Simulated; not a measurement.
Molecular dynamics, with input and output: SnNH6 (part 1 of 3)

SnNH6, multiplicity 2, computed with UKS r2SCANh/def2-SVP.

It belongs to a series of runs on one base structure; here: dynamics from the highest image of the converged band. Figures and captions count atoms from 1; the log counts them from 0 in places.

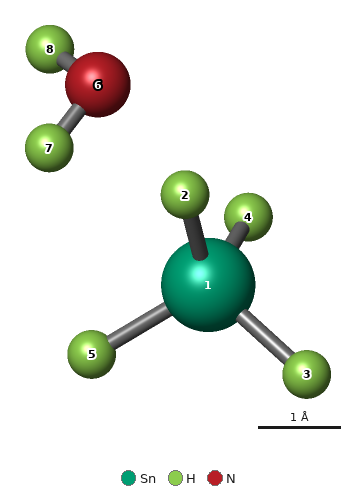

Fig. 1: The input geometry (ball-and-stick view, seen at an oblique angle; atoms are numbered from 1 in the order of the input). Sticks mark near contacts. Bond lengths as drawn: H–N 1.03 Å and H–Sn 1.71 Å.

## The input
```yaml
crystal:
  periodic: [false, false, false]
  atoms:
    - { symbol: Sn, position_ang: [0.056747, 0.063008, -0.07661] }
    - { symbol: H, position_ang: [0.401784, 0.259691, 1.586142] }
    - { symbol: H, position_ang: [1.47588, -0.381623, -0.912719] }
    - { symbol: H, position_ang: [-0.549296, 1.524522, -0.716983] }
    - { symbol: H, position_ang: [-1.118905, -1.161455, -0.274696] }
    - { symbol: "N", position_ang: [0.283859, 0.125081, 3.928118] }
    - { symbol: H, position_ang: [0.14156, -0.896837, 3.895731] }
    - { symbol: H, position_ang: [-0.689829, 0.467612, 3.932816] }
magnetization:
  spin_polarized: true
  initial_magnetization: 1
basis:
  gaussian: { orbitals: def2-SVP }
hamiltonian:
  xc: r2scanh
md:
  timestep: 0.5
  n_steps: 189
  ensemble: nve
  temperature: 100.0
  initial_velocities: maxwell_boltzmann
  seed: 7198
```

Launched with:
```bash
dft run input.yaml --threads 2 --pin off --max-ram 3072MiB --backend cpu --events-out ev --progress --plain --runs-dir out
```

## What the program printed
```
Engine: dft, aarch64-unknown-linux-gnu
Functional definition: r2SCANh
  parameter a = 0.1
  parameter k0 = 0.174
  parameter k1 = 0.065
  parameter a1 = 4.9479
  exchange = (1 - a)*r2scan_x(k0 = k0, k1 = k1, a1 = a1) + a*exact_x
  correlation = r2scan_c
855 factors; integrals over basis functions are off by at most 5.1e-4 eV
mean field evaluation 1: about -7410.7995 eV, gradient 3.0e1 eV
mean field evaluation 2: about -7402.2547 eV, gradient 4.8e1 eV
mean field evaluation 4: about -7415.5496 eV, gradient 6.7e-1 eV
mean field evaluation 8: about -7415.5602 eV, gradient 2.5e-2 eV
mean field evaluation 16: about -7415.5602 eV, gradient 6.6e-5 eV
mean field -7415.56022951 eV, -272.5168119874 hartree, gradient 7.0e-5 eV, S^2 0.754429; 0 other end points of the search recorded, 0 dependent functions left out
the calculation of the forces begins
reference -7415.56024244 eV, -272.5168124625 hartree; 18, 17 occupied and 52, 53 virtual orbitals, 855 factors
md step     0: t =     0.00 fs  T =   100.0 K  F+E_penalty+E_count = -7415.56022951 eV  E_kin = 0.077556 eV  conserved = -7415.48267352 eV  (30 SCF iters)
these checks for a lower state are left out or cut short: starts, cluster_reference, orbital_swaps, neighbouring_geometries, increment
855 factors; integrals over basis functions are off by at most 5.2e-4 eV
mean field -7415.55937999 eV, -272.5167807679 hartree, gradient 1.6e-5 eV, S^2 0.754418; 0 other end points of the search recorded, 0 dependent functions left out
the calculation of the forces begins
reference -7415.55939291 eV, -272.5167812428 hartree; 18, 17 occupied and 52, 53 virtual orbitals, 855 factors
md step     1: t =     0.50 fs  T =    98.9 K  F+E_penalty+E_count = -7415.55937999 eV  E_kin = 0.076714 eV  conserved = -7415.48266595 eV  (35 SCF iters)
[... from here on the SCF iterations and repeated set-up lines of each step are left out, up to the last step ...]
md step     2: t =     1.00 fs  T =    95.9 K  F+E_penalty+E_count = -7415.55702859 eV  E_kin = 0.074383 eV  conserved = -7415.48264573 eV  (28 SCF iters)
md step     3: t =     1.50 fs  T =    91.4 K  F+E_penalty+E_count = -7415.55349393 eV  E_kin = 0.070877 eV  conserved = -7415.48261712 eV  (28 SCF iters)
md step     4: t =     2.00 fs  T =    85.9 K  F+E_penalty+E_count = -7415.54922707 eV  E_kin = 0.066641 eV  conserved = -7415.48258597 eV  (28 SCF iters)
md step     5: t =     2.50 fs  T =    80.2 K  F+E_penalty+E_count = -7415.54472022 eV  E_kin = 0.062162 eV  conserved = -7415.48255789 eV  (28 SCF iters)
md step     6: t =     3.00 fs  T =    74.6 K  F+E_penalty+E_count = -7415.54041844 eV  E_kin = 0.057882 eV  conserved = -7415.48253683 eV  (28 SCF iters)
md step     7: t =     3.50 fs  T =    69.8 K  F+E_penalty+E_count = -7415.53665762 eV  E_kin = 0.054133 eV  conserved = -7415.48252429 eV  (28 SCF iters)
md step     8: t =     4.00 fs  T =    65.9 K  F+E_penalty+E_count = -7415.53363973 eV  E_kin = 0.051120 eV  conserved = -7415.48251971 eV  (27 SCF iters)
md step     9: t =     4.50 fs  T =    63.1 K  F+E_penalty+E_count = -7415.53144081 eV  E_kin = 0.048919 eV  conserved = -7415.48252141 eV  (28 SCF iters)
md step    10: t =     5.00 fs  T =    61.3 K  F+E_penalty+E_count = -7415.53003670 eV  E_kin = 0.047509 eV  conserved = -7415.48252764 eV  (28 SCF iters)
md step    11: t =     5.50 fs  T =    60.3 K  F+E_penalty+E_count = -7415.52933033 eV  E_kin = 0.046793 eV  conserved = -7415.48253720 eV  (28 SCF iters)
md step    12: t =     6.00 fs  T =    60.1 K  F+E_penalty+E_count = -7415.52917053 eV  E_kin = 0.046621 eV  conserved = -7415.48254952 eV  (29 SCF iters)
md step    13: t =     6.50 fs  T =    60.3 K  F+E_penalty+E_count = -7415.52936131 eV  E_kin = 0.046797 eV  conserved = -7415.48256425 eV  (28 SCF iters)
md step    14: t =     7.00 fs  T =    60.7 K  F+E_penalty+E_count = -7415.52966771 eV  E_kin = 0.047087 eV  conserved = -7415.48258071 eV  (28 SCF iters)
md step    15: t =     7.50 fs  T =    60.9 K  F+E_penalty+E_count = -7415.52982690 eV  E_kin = 0.047229 eV  conserved = -7415.48259743 eV  (28 SCF iters)
md step    16: t =     8.00 fs  T =    60.5 K  F+E_penalty+E_count = -7415.52957163 eV  E_kin = 0.046960 eV  conserved = -7415.48261207 eV  (29 SCF iters)
md step    17: t =     8.50 fs  T =    59.4 K  F+E_penalty+E_count = -7415.52866811 eV  E_kin = 0.046047 eV  conserved = -7415.48262157 eV  (29 SCF iters)
md step    18: t =     9.00 fs  T =    57.2 K  F+E_penalty+E_count = -7415.52696432 eV  E_kin = 0.044341 eV  conserved = -7415.48262293 eV  (29 SCF iters)
md step    19: t =     9.50 fs  T =    53.9 K  F+E_penalty+E_count = -7415.52443787 eV  E_kin = 0.041824 eV  conserved = -7415.48261406 eV  (29 SCF iters)
md step    20: t =    10.00 fs  T =    49.8 K  F+E_penalty+E_count = -7415.52122852 eV  E_kin = 0.038634 eV  conserved = -7415.48259479 eV  (30 SCF iters)
md step    21: t =    10.50 fs  T =    45.2 K  F+E_penalty+E_count = -7415.51764013 eV  E_kin = 0.035073 eV  conserved = -7415.48256747 eV  (28 SCF iters)
md step    22: t =    11.00 fs  T =    40.7 K  F+E_penalty+E_count = -7415.51410311 eV  E_kin = 0.031566 eV  conserved = -7415.48253680 eV  (28 SCF iters)
md step    23: t =    11.50 fs  T =    36.9 K  F+E_penalty+E_count = -7415.51110014 eV  E_kin = 0.028591 eV  conserved = -7415.48250882 eV  (28 SCF iters)
md step    24: t =    12.00 fs  T =    34.3 K  F+E_penalty+E_count = -7415.50907194 eV  E_kin = 0.026583 eV  conserved = -7415.48248913 eV  (28 SCF iters)
md step    25: t =    12.50 fs  T =    33.3 K  F+E_penalty+E_count = -7415.50832938 eV  E_kin = 0.025848 eV  conserved = -7415.48248129 eV  (27 SCF iters)
md step    26: t =    13.00 fs  T =    34.2 K  F+E_penalty+E_count = -7415.50899809 eV  E_kin = 0.026512 eV  conserved = -7415.48248583 eV  (27 SCF iters)
md step    27: t =    13.50 fs  T =    36.8 K  F+E_penalty+E_count = -7415.51100935 eV  E_kin = 0.028509 eV  conserved = -7415.48250051 eV  (27 SCF iters)
md step    28: t =    14.00 fs  T =    40.8 K  F+E_penalty+E_count = -7415.51413464 eV  E_kin = 0.031613 eV  conserved = -7415.48252145 eV  (27 SCF iters)
md step    29: t =    14.50 fs  T =    45.8 K  F+E_penalty+E_count = -7415.51804564 eV  E_kin = 0.035501 eV  conserved = -7415.48254462 eV  (27 SCF iters)
md step    30: t =    15.00 fs  T =    51.3 K  F+E_penalty+E_count = -7415.52237747 eV  E_kin = 0.039810 eV  conserved = -7415.48256697 eV  (27 SCF iters)
md step    31: t =    15.50 fs  T =    57.0 K  F+E_penalty+E_count = -7415.52677719 eV  E_kin = 0.044190 eV  conserved = -7415.48258679 eV  (27 SCF iters)
md step    32: t =    16.00 fs  T =    62.3 K  F+E_penalty+E_count = -7415.53093125 eV  E_kin = 0.048328 eV  conserved = -7415.48260347 eV  (26 SCF iters)
md step    33: t =    16.50 fs  T =    67.0 K  F+E_penalty+E_count = -7415.53457574 eV  E_kin = 0.051959 eV  conserved = -7415.48261688 eV  (27 SCF iters)
md step    34: t =    17.00 fs  T =    70.8 K  F+E_penalty+E_count = -7415.53749915 eV  E_kin = 0.054872 eV  conserved = -7415.48262667 eV  (27 SCF iters)
md step    35: t =    17.50 fs  T =    73.4 K  F+E_penalty+E_count = -7415.53954792 eV  E_kin = 0.056916 eV  conserved = -7415.48263198 eV  (27 SCF iters)
md step    36: t =    18.00 fs  T =    74.8 K  F+E_penalty+E_count = -7415.54064037 eV  E_kin = 0.058009 eV  conserved = -7415.48263144 eV  (26 SCF iters)
md step    37: t =    18.50 fs  T =    75.0 K  F+E_penalty+E_count = -7415.54078786 eV  E_kin = 0.058164 eV  conserved = -7415.48262372 eV  (26 SCF iters)
md step    38: t =    19.00 fs  T =    74.1 K  F+E_penalty+E_count = -7415.54011536 eV  E_kin = 0.057507 eV  conserved = -7415.48260833 eV  (26 SCF iters)
md step    39: t =    19.50 fs  T =    72.6 K  F+E_penalty+E_count = -7415.53886871 eV  E_kin = 0.056282 eV  conserved = -7415.48258637 eV  (26 SCF iters)
md step    40: t =    20.00 fs  T =    70.7 K  F+E_penalty+E_count = -7415.53739643 eV  E_kin = 0.054835 eV  conserved = -7415.48256100 eV  (26 SCF iters)
md step    41: t =    20.50 fs  T =    69.1 K  F+E_penalty+E_count = -7415.53609941 eV  E_kin = 0.053562 eV  conserved = -7415.48253713 eV  (26 SCF iters)
md step    42: t =    21.00 fs  T =    68.1 K  F+E_penalty+E_count = -7415.53535350 eV  E_kin = 0.052833 eV  conserved = -7415.48252030 eV  (25 SCF iters)
md step    43: t =    21.50 fs  T =    68.2 K  F+E_penalty+E_count = -7415.53542297 eV  E_kin = 0.052908 eV  conserved = -7415.48251497 eV  (30 SCF iters)
md step    44: t =    22.00 fs  T =    69.5 K  F+E_penalty+E_count = -7415.53639101 eV  E_kin = 0.053868 eV  conserved = -7415.48252296 eV  (26 SCF iters)
md step    45: t =    22.50 fs  T =    71.7 K  F+E_penalty+E_count = -7415.53813164 eV  E_kin = 0.055589 eV  conserved = -7415.48254266 eV  (26 SCF iters)
md step    46: t =    23.00 fs  T =    74.5 K  F+E_penalty+E_count = -7415.54033450 eV  E_kin = 0.057765 eV  conserved = -7415.48256957 eV  (26 SCF iters)
md step    47: t =    23.50 fs  T =    77.3 K  F+E_penalty+E_count = -7415.54257494 eV  E_kin = 0.059977 eV  conserved = -7415.48259779 eV  (26 SCF iters)
md step    48: t =    24.00 fs  T =    79.7 K  F+E_penalty+E_count = -7415.54440647 eV  E_kin = 0.061785 eV  conserved = -7415.48262181 eV  (27 SCF iters)
md step    49: t =    24.50 fs  T =    81.0 K  F+E_penalty+E_count = -7415.54544746 eV  E_kin = 0.062810 eV  conserved = -7415.48263792 eV  (27 SCF iters)
md step    50: t =    25.00 fs  T =    81.0 K  F+E_penalty+E_count = -7415.54544030 eV  E_kin = 0.062796 eV  conserved = -7415.48264472 eV  (27 SCF iters)
md step    51: t =    25.50 fs  T =    79.5 K  F+E_penalty+E_count = -7415.54427426 eV  E_kin = 0.061631 eV  conserved = -7415.48264285 eV  (27 SCF iters)
md step    52: t =    26.00 fs  T =    76.5 K  F+E_penalty+E_count = -7415.54197653 eV  E_kin = 0.059342 eV  conserved = -7415.48263412 eV  (27 SCF iters)
md step    53: t =    26.50 fs  T =    72.3 K  F+E_penalty+E_count = -7415.53868390 eV  E_kin = 0.056063 eV  conserved = -7415.48262067 eV  (27 SCF iters)
md step    54: t =    27.00 fs  T =    67.1 K  F+E_penalty+E_count = -7415.53460923 eV  E_kin = 0.052005 eV  conserved = -7415.48260424 eV  (27 SCF iters)
md step    55: t =    27.50 fs  T =    61.2 K  F+E_penalty+E_count = -7415.53001378 eV  E_kin = 0.047428 eV  conserved = -7415.48258589 eV  (27 SCF iters)
md step    56: t =    28.00 fs  T =    55.0 K  F+E_penalty+E_count = -7415.52518967 eV  E_kin = 0.042623 eV  conserved = -7415.48256618 eV  (27 SCF iters)
md step    57: t =    28.50 fs  T =    48.9 K  F+E_penalty+E_count = -7415.52045042 eV  E_kin = 0.037905 eV  conserved = -7415.48254563 eV  (26 SCF iters)
md step    58: t =    29.00 fs  T =    43.3 K  F+E_penalty+E_count = -7415.51612213 eV  E_kin = 0.033597 eV  conserved = -7415.48252529 eV  (27 SCF iters)
md step    59: t =    29.50 fs  T =    38.7 K  F+E_penalty+E_count = -7415.51252597 eV  E_kin = 0.030019 eV  conserved = -7415.48250725 eV  (26 SCF iters)
md step    60: t =    30.00 fs  T =    35.4 K  F+E_penalty+E_count = -7415.50994536 eV  E_kin = 0.027451 eV  conserved = -7415.48249450 eV  (26 SCF iters)
md step    61: t =    30.50 fs  T =    33.6 K  F+E_penalty+E_count = -7415.50857842 eV  E_kin = 0.026088 eV  conserved = -7415.48249039 eV  (27 SCF iters)
md step    62: t =    31.00 fs  T =    33.5 K  F+E_penalty+E_count = -7415.50848639 eV  E_kin = 0.025989 eV  conserved = -7415.48249734 eV  (26 SCF iters)
md step    63: t =    31.50 fs  T =    34.9 K  F+E_penalty+E_count = -7415.50955658 eV  E_kin = 0.027041 eV  conserved = -7415.48251562 eV  (26 SCF iters)
md step    64: t =    32.00 fs  T =    37.3 K  F+E_penalty+E_count = -7415.51149915 eV  E_kin = 0.028957 eV  conserved = -7415.48254264 eV  (27 SCF iters)
md step    65: t =    32.50 fs  T =    40.4 K  F+E_penalty+E_count = -7415.51388808 eV  E_kin = 0.031315 eV  conserved = -7415.48257333 eV  (27 SCF iters)
md step    66: t =    33.00 fs  T =    43.4 K  F+E_penalty+E_count = -7415.51624089 eV  E_kin = 0.033639 eV  conserved = -7415.48260143 eV  (32 SCF iters)
md step    67: t =    33.50 fs  T =    45.8 K  F+E_penalty+E_count = -7415.51811638 eV  E_kin = 0.035495 eV  conserved = -7415.48262132 eV  (27 SCF iters)
md step    68: t =    34.00 fs  T =    47.2 K  F+E_penalty+E_count = -7415.51920281 eV  E_kin = 0.036573 eV  conserved = -7415.48262951 eV  (26 SCF iters)
md step    69: t =    34.50 fs  T =    47.4 K  F+E_penalty+E_count = -7415.51937288 eV  E_kin = 0.036748 eV  conserved = -7415.48262534 eV  (27 SCF iters)
md step    70: t =    35.00 fs  T =    46.5 K  F+E_penalty+E_count = -7415.51869429 eV  E_kin = 0.036084 eV  conserved = -7415.48261079 eV  (28 SCF iters)
md step    71: t =    35.50 fs  T =    44.9 K  F+E_penalty+E_count = -7415.51739893 eV  E_kin = 0.034809 eV  conserved = -7415.48258957 eV  (28 SCF iters)
md step    72: t =    36.00 fs  T =    42.9 K  F+E_penalty+E_count = -7415.51582412 eV  E_kin = 0.033258 eV  conserved = -7415.48256604 eV  (28 SCF iters)
md step    73: t =    36.50 fs  T =    41.0 K  F+E_penalty+E_count = -7415.51434403 eV  E_kin = 0.031800 eV  conserved = -7415.48254410 eV  (27 SCF iters)
md step    74: t =    37.00 fs  T =    39.7 K  F+E_penalty+E_count = -7415.51330737 eV  E_kin = 0.030781 eV  conserved = -7415.48252658 eV  (28 SCF iters)
md step    75: t =    37.50 fs  T =    39.3 K  F+E_penalty+E_count = -7415.51299274 eV  E_kin = 0.030478 eV  conserved = -7415.48251493 eV  (26 SCF iters)
md step    76: t =    38.00 fs  T =    40.1 K  F+E_penalty+E_count = -7415.51358545 eV  E_kin = 0.031076 eV  conserved = -7415.48250943 eV  (27 SCF iters)
md step    77: t =    38.50 fs  T =    42.1 K  F+E_penalty+E_count = -7415.51517314 eV  E_kin = 0.032663 eV  conserved = -7415.48250965 eV  (27 SCF iters)
md step    78: t =    39.00 fs  T =    45.4 K  F+E_penalty+E_count = -7415.51775188 eV  E_kin = 0.035237 eV  conserved = -7415.48251513 eV  (26 SCF iters)
md step    79: t =    39.50 fs  T =    49.9 K  F+E_penalty+E_count = -7415.52123322 eV  E_kin = 0.038707 eV  conserved = -7415.48252576 eV  (26 SCF iters)
md step    80: t =    40.00 fs  T =    55.3 K  F+E_penalty+E_count = -7415.52544562 eV  E_kin = 0.042904 eV  conserved = -7415.48254177 eV  (27 SCF iters)
md step    81: t =    40.50 fs  T =    61.3 K  F+E_penalty+E_count = -7415.53013133 eV  E_kin = 0.047568 eV  conserved = -7415.48256312 eV  (28 SCF iters)
md step    82: t =    41.00 fs  T =    67.5 K  F+E_penalty+E_count = -7415.53494780 eV  E_kin = 0.052359 eV  conserved = -7415.48258867 eV  (28 SCF iters)
md step    83: t =    41.50 fs  T =    73.3 K  F+E_penalty+E_count = -7415.53948657 eV  E_kin = 0.056871 eV  conserved = -7415.48261562 eV  (28 SCF iters)
md step    84: t =    42.00 fs  T =    78.2 K  F+E_penalty+E_count = -7415.54331807 eV  E_kin = 0.060678 eV  conserved = -7415.48263970 eV  (28 SCF iters)
md step    85: t =    42.50 fs  T =    81.8 K  F+E_penalty+E_count = -7415.54605907 eV  E_kin = 0.063403 eV  conserved = -7415.48265618 eV  (28 SCF iters)
```

Run time: the r2SCANh/def2-SVP dynamics run behind this (8 atoms in its input) took 11 min of wall time on 2 threads of Arm Neoverse V1, with a peak memory of 0.21 GiB. The host was shared, and the program was a development build.
